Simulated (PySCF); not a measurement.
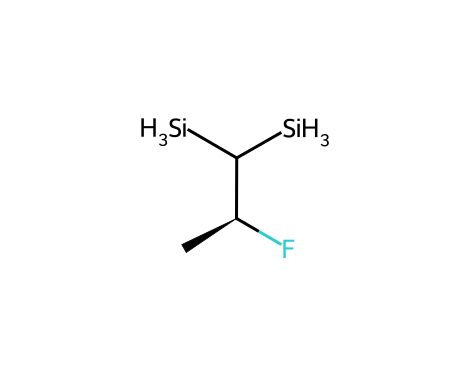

Structural formula above. The geometry was computed by an optimisation with PBE0-D3(BJ)/def2-SVP. No frequency run is at hand to confirm it as a minimum.

Describe the 3D structure.

It has 17 atoms: 3 carbon, 11 hydrogen, 1 fluorine and 2 silicon (C₃H₁₁FSi₂). As SMILES it reads `C[C@H](F)C([SiH3])[SiH3]`. It has no ring. Among its groups: C–F bond, Si–H bond. The point group is C1. Coordination: 3 C tetrahedral; 2 Si tetrahedral.

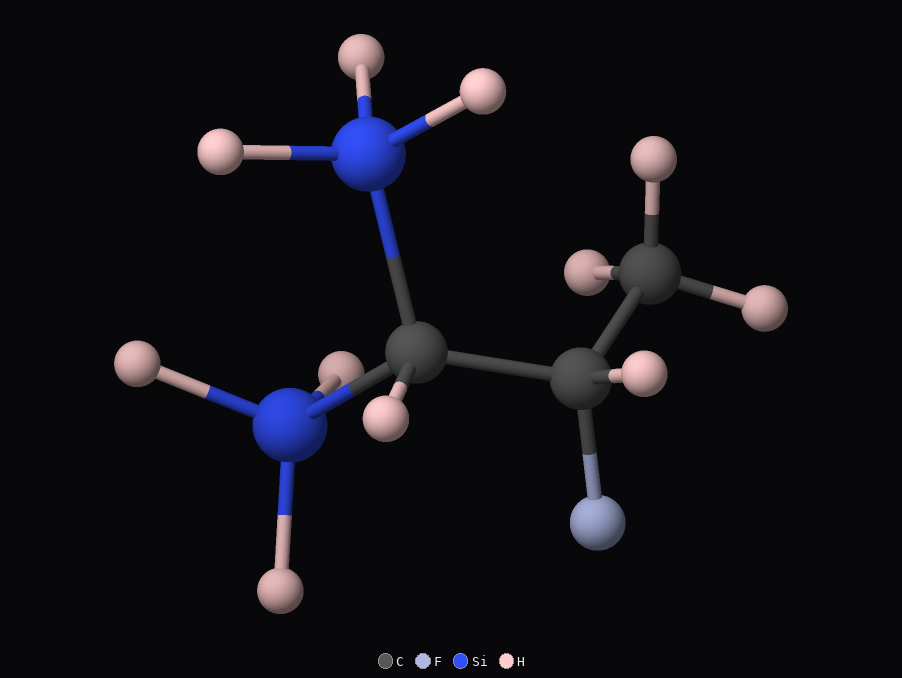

The PBE0-D3(BJ)/def2-SVP geometry optimisation behind this (17 atoms in its input) took 2.3 min of wall time on one thread (processor not recorded).
